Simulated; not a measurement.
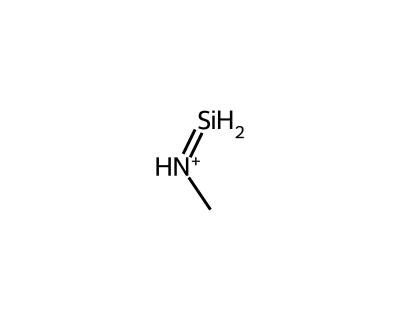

Structural formula above. Charge +1, singlet. Computed geometry: PBE0-D4/def2-TZVP optimisation. No frequency run is at hand to confirm it as a minimum.

What does the molecule look like in three dimensions?

Formula CH6NSi(+). Its SMILES string is `C[NH+]=[SiH2]`. It has no ring. Among its groups: Si–H bond. This geometry has Cs symmetry. Coordination: 1 C tetrahedral; 1 N trigonal planar; 1 Si trigonal planar.

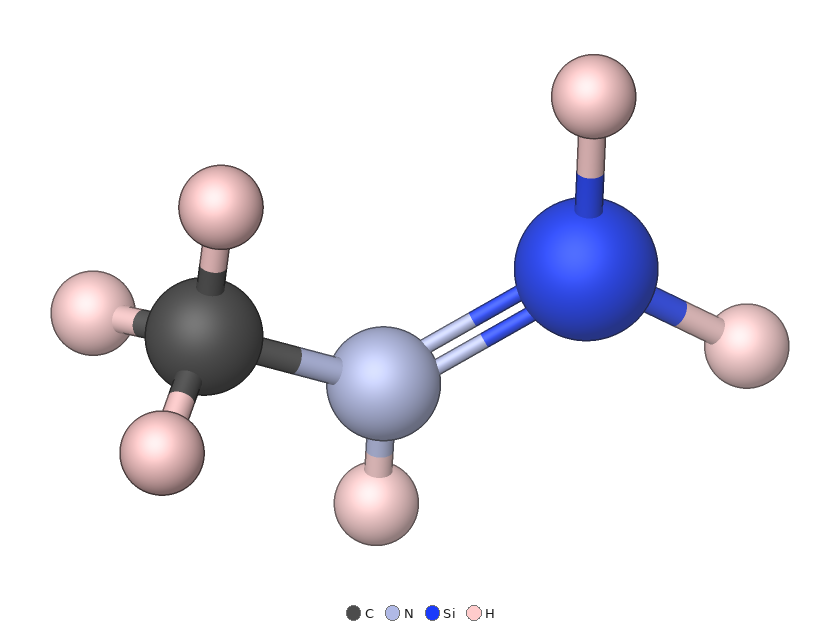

Timing: the PBE0-D4/def2-TZVP relaxation behind this (9 atoms in its input) took 38 s on 2 threads of Arm Neoverse V1. The host was shared, so the time is rough. The program was a development build.
